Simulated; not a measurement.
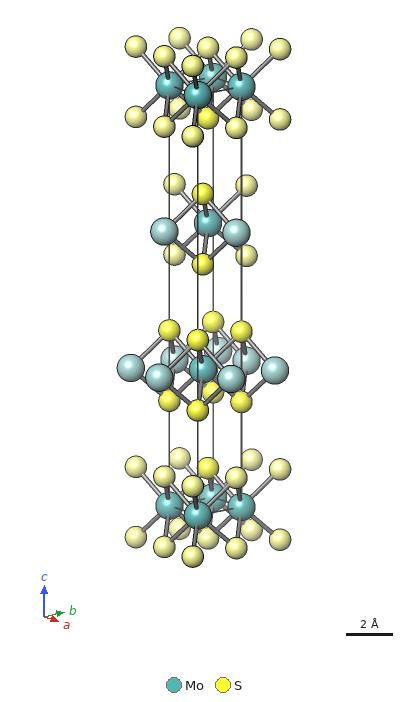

*The input geometry (ball-and-stick view of the cell 3 times as large as that of the calculation, set on its symmetry axes, seen slightly off an axis; neighbours outside the cell are drawn fainter). An atom can appear more than once, as a periodic image.*

Run report: MoS2, GW calculation

- system: MoS2 (R3m, 3 atoms in the cell)
- method: G0W0 on PBE, plane waves, PAW, no spin polarisation

The structure was built on a prototype by a generator. The geometry comes from this level: r2scan-rvv10.

Input:
```yaml
crystal:
  lattice:
    - [1.587590499, 0.9165958019, 6.1939483847]
    - [-1.587590499, 0.9165958019, 6.1939483847]
    - [0.0, -1.8331916039, 6.1939483847]
  atoms:
    - { symbol: Mo, position: [-1.45966e-05, -1.45966e-05, -1.45966e-05] }
    - { symbol: S, position: [0.4170014267, 0.4170014267, 0.4170014267] }
    - { symbol: S, position: [0.2496798367, 0.2496798367, 0.2496798367] }
kpoints:
  mp_grid: { grid: [6, 6, 6] }
hamiltonian:
  xc: pbe
scf:
  occupations: { method: fixed }
gw:
  n_empty_bands: 161
  ecut_chi: 120
  qp_bands: [v2, c2]
  qp_kpoints: band_edges
  screening: { model: contour_deformation }
```

Machine: 2 threads of Arm Neoverse V1, 24 GiB of memory available, shared host.

Launch command:
```bash
dft run input.yaml --threads 2 --pin off --max-ram 2211MiB --backend cpu --events-out ev --progress --plain --runs-dir out
```

The program's output:
```
Engine: dft, aarch64-unknown-linux-gnu
Pseudopotentials: kind: paw
Pseudopotential: Mo, paw, valence charge 14, recommended cutoff 420 eV (normal), Mo.paw
Pseudopotential: S, paw, valence charge 6, recommended cutoff 420 eV (normal), S.paw
Functional definition: PBE
  parameter kappa = 0.804
  parameter beta = 0.06672455060314922
  exchange = pbe_x(kappa = kappa, mu = beta*pi^2/3)
  correlation = pbe_c(beta = beta)
Crystal: 3 atoms, lattice volume = 54.080 Å³
Basis set: ecut = 420 eV, 1035 PW (Γ)
Bands: 17, of which v1, the nominal top of the filled ones, is band 13 counted from 1 (12 counted from 0)
Symmetry: 6 space group operations
Space group: R3m (ITA 160), of the structure as read, at distance tolerance 3.8e-5 Å
k-points: 32 of 216 (time reversal used)
Non-local potential: Mo, projectors of the file, l = 0: 3, l = 1: 2, l = 2: 2, l = 3: 1
Non-local potential: S, projectors of the file, l = 0: 2, l = 1: 2, l = 2: 2
PAW form: soft (Blöchl's): semilocal exchange-correlation on the pseudo side does not see the compensation charge
PAW one-centre angular grid: Mo, 590 points (default); XC on 64 Gauss nodes
PAW one-centre angular grid: S, 110 points (default); XC on 64 Gauss nodes
Initial density: superposition of atomic densities (neutral atoms: chi_scale 0, normalization atom), corrected by the library's trained network
Initial wavefunctions: pseudopotential atomic-orbital guess
Functional: x = pbe(κ = 0.804, μ = 0.2195149727645171), c = pbe(β = 0.06672455060314922)
SCF iter   1: F=—  HF=-6762.769779 eV  |F-HF|=—  |Δ(HF+E_count)|=         —  Δρ=5.40e-3  dr2=3.69e-3  ethr=1.77e-3  ⟨swp⟩=4.9  Hψ=2571  notcnv=0  defer=58
preconditioner: auto → none  [insulator: Δε(μ)=0.958 eV  Ē_g=8.127 eV  n_scr=16 (ndim 8)  ℏωp=21.4 eV  f_vac=0.018  ε∞_Penn≈7.9]
SCF iter   2: F=—  HF=-6762.774365 eV  |F-HF|=—  |Δ(HF+E_count)|=   4.59e-3  Δρ=2.85e-3  dr2=1.44e-3  ethr=1.42e-5  ⟨swp⟩=2.0  Hψ=1125  notcnv=0  defer=64
SCF iter   3: F=—  HF=-6762.777216 eV  |F-HF|=—  |Δ(HF+E_count)|=   2.85e-3  Δρ=2.22e-3  dr2=7.78e-3  ethr=5.56e-6  ⟨swp⟩=3.0  Hψ=1088  notcnv=0  defer=64  recentre
SCF iter   4: F=—  HF=-6762.776367 eV  |F-HF|=—  |Δ(HF+E_count)|=   8.49e-4  Δρ=3.73e-4  dr2=1.16e-4  ethr=5.56e-6  ⟨swp⟩=2.2  Hψ=836  notcnv=0  defer=64
SCF iter   5: F=—  HF=-6762.776365 eV  |F-HF|=—  |Δ(HF+E_count)|=   1.82e-6  Δρ=1.20e-4  dr2=2.00e-5  ethr=4.45e-7  ⟨swp⟩=2.0  Hψ=753  notcnv=0  defer=19
SCF iter   6: F=—  HF=-6762.776363 eV  |F-HF|=—  |Δ(HF+E_count)|=   2.12e-6  Δρ=5.39e-5  dr2=1.04e-6  ethr=7.70e-8  ⟨swp⟩=2.2  Hψ=675  notcnv=0
SCF iter   7: F=-6762.776364 eV  HF=-6762.776364 eV  |F-HF|=9.48e-8  |Δ(HF+E_count)|=   9.12e-7  Δρ=1.42e-5  dr2=7.77e-8  ethr=3.85e-10  ⟨swp⟩=3.1  Hψ=2173  notcnv=0
SCF 1 converged in 7 iterations: F = -6762.776364 eV  dr2 = 7.77e-8
  greatest PAW one-centre occupation: 0.998 electrons in one spin orbital (limit 2), on the Mo atom at site 0 (counted from 0), in its partial waves of l = 0
NSCF: frozen V_eff on 32 k-points
G₀W₀ screening: q 1/32
G₀W₀ screening: q 2/32 (q-point 6)
G₀W₀ screening: q 3/32 (q-point 7)
G₀W₀ screening: q 4/32 (q-point 8)
G₀W₀ screening: q 5/32 (q-point 11)
G₀W₀ screening: q 6/32 (q-point 20)
G₀W₀ screening: q 7/32 (q-point 21)
G₀W₀ screening: q 8/32 (q-point 22)
G₀W₀ screening: q 9/32 (q-point 24)
G₀W₀ screening: q 10/32 (q-point 2)
G₀W₀ screening: q 11/32 (q-point 3)
G₀W₀ screening: q 12/32 (q-point 5)
G₀W₀ screening: q 13/32 (q-point 9)
G₀W₀ screening: q 14/32 (q-point 10)
G₀W₀ screening: q 15/32 (q-point 12)
G₀W₀ screening: q 16/32 (q-point 15)
G₀W₀ screening: q 17/32 (q-point 16)
G₀W₀ screening: q 18/32 (q-point 17)
G₀W₀ screening: q 19/32 (q-point 18)
G₀W₀ screening: q 20/32 (q-point 19)
G₀W₀ screening: q 21/32 (q-point 23)
G₀W₀ screening: q 22/32 (q-point 25)
G₀W₀ screening: q 23/32 (q-point 26)
G₀W₀ screening: q 24/32 (q-point 28)
G₀W₀ screening: q 25/32 (q-point 29)
G₀W₀ screening: q 26/32 (q-point 30)
G₀W₀ screening: q 27/32 (q-point 31)
G₀W₀ screening: q 28/32 (q-point 4)
G₀W₀ screening: q 29/32 (q-point 13)
G₀W₀ screening: q 30/32 (q-point 14)
G₀W₀ screening: q 31/32 (q-point 27)
G₀W₀ screening: q 32/32
G₀W₀ self-energy: k 1/17
G₀W₀ self-energy: k 2/17
G₀W₀ self-energy: k 3/17
G₀W₀ self-energy: k 4/17
G₀W₀ self-energy: k 5/17
G₀W₀ self-energy: k 6/17
G₀W₀ self-energy: k 7/17
G₀W₀ self-energy: k 8/17
G₀W₀ self-energy: k 9/17
G₀W₀ self-energy: k 10/17
G₀W₀ self-energy: k 11/17
G₀W₀ self-energy: k 12/17
G₀W₀ self-energy: k 13/17
G₀W₀ self-energy: k 14/17
G₀W₀ self-energy: k 15/17
G₀W₀ self-energy: k 16/17
G₀W₀ self-energy: k 17/17
NSCF: frozen V_eff on 1 k-points
NSCF: frozen V_eff on 1 k-points
NSCF: frozen V_eff on 1 k-points
SCF converged after 7 iterations
Free energy (F): -6762.776364 eV
Harris-Foulkes:  -6762.776364 eV  (|F-HF|=9.48e-8)
Internal energy: -6762.776364 eV  (E = F + TS)
E sigma→0 (E₀):  -6762.776364 eV
Fermi energy:    10.780498 eV
--- Per-component energies (eV) ---
  E_band       = -160.221660
  E_kinetic    = 656.278375
  E_local      = -1998.934472  (includes V_loc(G=0)·N_el)
  E_nonlocal   = 199.214607
  E_hartree    = 770.886807
  E_xc         = -378.628795
  E_vxc        = -405.176071  (∫ρ·V_xc dr)
  E_paw        = -4401.552844  (= ΣΔE_a)
  E_vpaw       = -153.369088  (= ΣTr[D̂ρ^β])
  E_aug_tail   = 0.000042  (compensation charges beyond the density's cutoff)
  E_ewald      = -1610.040085
  E_smearing   = -0.000000  (= −TS)
  E_closure    = -0.000000  (closes the sum)
  Σ components = -6762.776364   (vs F -6762.776364, Δ=0.00e0)
--- Band table (eV; the first three rows and the last of 32) ---
  k-point 0: bands = ["-50.7686", "-24.9174", "-24.6988", "-24.6988", "-4.1979", "-2.5465", "3.9234", "7.4325", "7.4325", "8.5319", "8.5319", "9.5333", "9.6528", "12.8062", "12.8062", "13.1834", "13.1834"]
  k-point 1: bands = ["-50.7589", "-24.8981", "-24.7966", "-24.7210", "-3.7904", "-2.4174", "4.3704", "6.6745", "7.4384", "7.8489", "7.9727", "9.4733", "9.6861", "12.2489", "12.8060", "12.8753", "13.3873"]
  k-point 2: bands = ["-50.7395", "-24.9877", "-24.8592", "-24.7653", "-2.8340", "-2.1201", "4.6185", "5.8394", "6.1381", "7.1615", "8.7326", "8.7549", "9.0549", "12.2211", "12.3779", "13.8364", "14.0516"]
  k-point 31: bands = ["-50.7686", "-24.9175", "-24.6988", "-24.6988", "-3.9589", "-2.9457", "4.8821", "7.3517", "7.4183", "7.4183", "8.5592", "8.5592", "10.7805", "12.8951", "12.8951", "13.0588", "13.0588"]
--- G₀W₀: contour deformation, 7 samples at zero and on the imaginary axis and 2 off it, 216 q-points, 161 empty bands' worth ---
  eigenvalues of the whole cell's RPA ε∞ on this k-mesh (on a slab, of 1 + 4πα/V) = 5.9948, 15.1927, 15.1927; static W/v taken at q = 0 is 0.025892
  bands read: the sum over 174 bands ends inside a degenerate multiplet in 2 slots, whose members it reads at an even weight; the widest, k=0: bands 174 to 175 (counted from 1) at 1/2 each
  gw.qp_kpoints: band_edges: 17 of 32 stored k-points solved, in 1 pass; an edge of the gap read off the rows below is read off those points alone
    valence top: of the k-points left out ik 13 came nearest to being solved in a further pass, in band 13 (counted from 1, as in the quasiparticle table): it holds the edge there only if its correction is more favourable than any solved in that band by at least 0.466 eV; those differ by 0.235 eV
    conduction bottom: of the k-points left out ik 22 came nearest to being solved in a further pass, in band 14 (counted from 1, as in the quasiparticle table): it holds the edge there only if its correction is more favourable than any solved in that band by at least 0.507 eV; those differ by 0.253 eV
    ik  band        ε_KS         Σx   Σc(E_QP)       V_xc       Z   E_QP_lin       E_QP  E_QP is
     0    12      9.5333   -18.5165     2.0538   -16.1015  0.7444     9.1696     9.1720  root
     0    13      9.6528   -18.6251     1.0446   -17.5353  0.7299     9.6075     9.6075  root
     0    14     12.8062   -13.6983    -4.2567   -18.3907  0.7401    13.2458    13.2419  root
     0    15     12.8062   -13.6983    -4.2567   -18.3907  0.7401    13.2458    13.2419  root
     1    12      9.4733   -18.7095     1.6237   -16.8863  0.7368     9.2731     9.2739  root
     1    13      9.6861   -18.9582     1.4914   -17.3005  0.7375     9.5194     9.5198  root
     1    14     12.2489   -13.4864    -4.0482   -17.8807  0.7397    12.5972    12.5950  root
     1    15     12.8060   -14.2294    -4.2366   -18.8554  0.7248    13.1993    13.1954  root
     2    12      8.7549   -18.8187     2.2237   -16.2870  0.7303     8.4446     8.4468  root
     2    13      9.0549   -18.8657     1.4006   -17.3901  0.7279     8.9798     8.9799  root
     2    14     12.2211   -14.2633    -4.3047   -18.9963  0.7335    12.6532    12.6494  root
     2    15     12.3779   -15.4021    -4.3613   -20.2578  0.7264    12.8779    12.8723  root
     3    12      9.1668   -18.9745     1.9507   -16.7473  0.7419     8.8889     8.8903  root
     3    13      9.3488   -17.9795     1.3118   -16.4966  0.7410     9.1771     9.1777  root
     3    14     12.3643   -16.5802    -4.6846   -21.8603  0.7201    12.9685    12.9598  root
     3    15     12.7816   -15.6394    -4.8638   -21.0179  0.7121    13.3052    13.2962  root
     5    12      9.1134   -18.7776     2.1126   -16.3510  0.7375     8.7975     8.7995  root
     5    13      9.2974   -19.7365     1.3288   -18.3867  0.7273     9.2765     9.2765  root
     5    14     11.8967   -13.6783    -3.9620   -18.0135  0.7442    12.2722    12.2699  root
     5    15     12.5183   -14.9249    -4.5111   -19.9201  0.7261    13.0081    13.0023  root
     7    12      8.4513   -19.3185     2.4383   -16.5775  0.7233     8.1463     8.1487  root
     7    13      9.5642   -19.2424     1.0420   -18.1701  0.7354     9.5338     9.5338  root
     7    14     12.1172   -15.0326    -4.1342   -19.6161  0.7327    12.5704    12.5664  root
     7    15     12.8163   -15.9438    -4.9611   -21.4546  0.7123    13.3757    13.3659  root
     8    12      9.2523   -19.0818     1.9590   -16.8646  0.7363     8.9929     8.9942  root
     8    13      9.2910   -19.6661     1.4191   -18.1942  0.7288     9.2382     9.2383  root
     8    14     11.7349   -13.4083    -3.8640   -17.6208  0.7466    12.0853    12.0834  root
     8    15     12.5478   -15.0668    -4.5273   -20.0770  0.7231    13.0367    13.0307  root
    10    12      8.2479   -18.9483     2.5356   -16.0797  0.7218     7.9119     7.9150  root
    10    13      9.5973   -19.3243     1.0083   -18.2980  0.7352     9.5793     9.5793  root
    10    14     12.3237   -15.6080    -4.2513   -20.3364  0.7262    12.8061    12.8008  root
    10    15     12.8932   -15.5724    -4.9433   -21.0427  0.7139    13.4293    13.4202  root
    11    12      7.9415   -19.8212     2.6843   -16.8619  0.7089     7.6641     7.6665  root
    11    13     10.0607   -19.3647     0.4981   -18.9198  0.7376    10.1139    10.1139  root
    11    14     11.7470   -16.1130    -3.8988   -20.5079  0.7325    12.2473    12.2430  root
    11    15     13.0727   -12.8635    -4.6818   -18.0071  0.7389    13.5398    13.5344  root
    12    12      8.9918   -18.7940     2.0421   -16.4574  0.7392     8.6956     8.6973  root
    12    13      9.5092   -18.0918     1.3088   -16.6017  0.7437     9.3274     9.3279  root
    12    14     12.3212   -16.6114    -4.6535   -21.8642  0.7210    12.9292    12.9205  root
    12    15     12.9001   -15.8803    -4.9466   -21.3499  0.7079    13.4331    13.4231  root
    17    12      8.6957   -19.5754     2.0338   -17.3385  0.7314     8.4917     8.4926  root
    17    13      9.0823   -18.8995     1.4105   -17.4087  0.7283     9.0020     9.0022  root
    17    14     12.1672   -14.1945    -4.2813   -18.9010  0.7347    12.5962    12.5925  root
    17    15     12.3203   -15.3516    -4.3357   -20.1822  0.7277    12.8206    12.8152  root
    19    12      8.9345   -18.5237     2.2378   -15.9268  0.7382     8.5727     8.5754  root
    19    13      9.2789   -19.7309     1.3063   -18.4145  0.7266     9.2688     9.2688  root
    19    14     12.1651   -14.1262    -4.1708   -18.7202  0.7384    12.5918    12.5884  root
    19    15     12.5281   -14.5781    -4.5347   -19.6036  0.7337    13.0245    13.0189  root
    21    12      8.3330   -19.1821     2.4847   -16.3881  0.7211     8.0211     8.0237  root
    21    13      9.5907   -19.2971     1.0277   -18.2436  0.7354     9.5650     9.5650  root
    21    14     12.1482   -15.0998    -4.1438   -19.6950  0.7319    12.6039    12.5997  root
    21    15     12.8389   -15.9186    -4.9686   -21.4350  0.7121    13.3964    13.3866  root
    24    12      7.9454   -19.8167     2.6810   -16.8603  0.7091     7.6676     7.6700  root
    24    13     10.0614   -19.3683     0.4986   -18.9230  0.7376    10.1146    10.1146  root
    24    14     11.7468   -16.1131    -3.8989   -20.5080  0.7325    12.2471    12.2429  root
    24    15     13.0624   -12.8413    -4.6785   -17.9788  0.7391    13.5267    13.5215  root
    26    12      8.5524   -20.2803     1.5861   -18.6229  0.7351     8.4810     8.4811  root
    26    13     10.6596   -19.5924     0.6666   -18.9136  0.7376    10.6473    10.6473  root
    26    14     12.8662   -13.7110    -4.2936   -18.4378  0.7384    13.3034    13.2994  root
    26    15     12.8662   -13.7110    -4.2936   -18.4378  0.7384    13.3034    13.2994  root
    29    12      8.6661   -18.3698     2.1222   -15.9133  0.7372     8.3293     8.3318  root
    29    13     10.0426   -19.4924     0.9380   -18.5345  0.7351    10.0226    10.0226  root
    29    14     12.6260   -14.0126    -4.4649   -18.9595  0.7445    13.1125    13.1079  root
    29    15     12.6441   -14.1272    -4.1048   -18.6164  0.7294    13.0319    13.0285  root
    31    12      8.5592   -20.2847     1.5761   -18.6392  0.7352     8.4896     8.4898  root
    31    13     10.7805   -19.7439     0.5508   -19.2047  0.7369    10.7921    10.7921  root
    31    14     12.8951   -13.6944    -4.3238   -18.4523  0.7381    13.3333    13.3293  root
    31    15     12.8951   -13.6944    -4.3238   -18.4523  0.7381    13.3333    13.3293  root
```

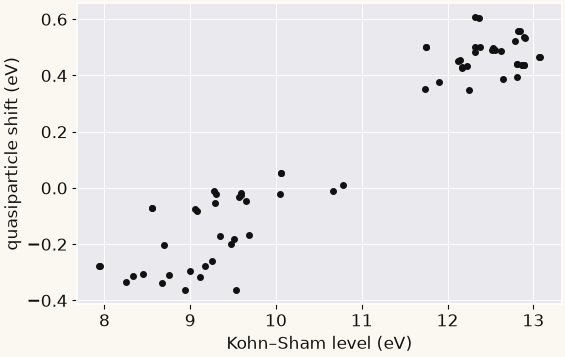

*Quasiparticle corrections (linearised) against the Kohn–Sham levels, for the bands and k-points computed.*

On this mesh the gap goes from 0.95 to 1.29 eV.

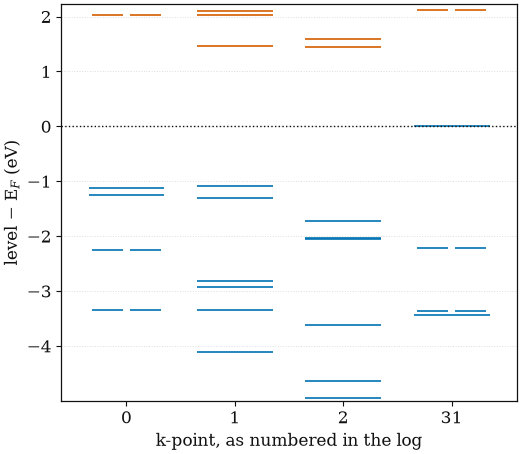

*Kohn–Sham levels near the Fermi level (dotted) at the few k-points that the log prints; levels within 0.02 eV of each other stand side by side.*

Among these points the highest filled and lowest empty levels are 1.44 eV apart; the gap on the full mesh, 0.95 eV, has an edge at a point that isn't printed.

Key numbers:

- outcome: converged
- space group (tolerance 0.01 Å): R3m (160)
- electrons treated: 26
- free energy: −6762.7764 eV
- Fermi energy: 10.780 eV
- gap on the k-point mesh: 0.95 eV
- quasiparticle gap on the mesh: 1.29 eV
- wall time: 11 min (CPU time 22 min)
- peak memory: 0.61 GiB

The GW levels are not extrapolated in basis or mesh.
